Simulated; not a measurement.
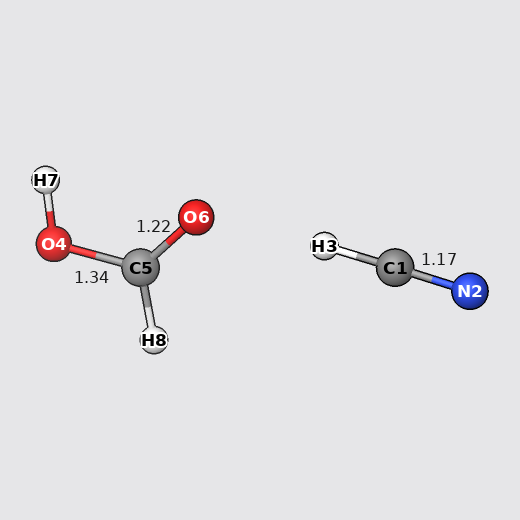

Bond lengths are marked in Å; every bond is drawn as one stick. Computed geometry: PBE-D4/def2-SVP optimisation. No frequency run is at hand to confirm it as a minimum.

Q: Which of the marked bonds are single, double, triple or aromatic?

A: C1–N2 triple; O4–C5 single; C5–O6 double.

Q: Write the SMILES.

A: C#N.O=CO

The calculation behind this (8 atoms in its input) needed 3 s (wall time) on 4 threads of AMD EPYC 9R45. The host was shared, and the program was a development build.
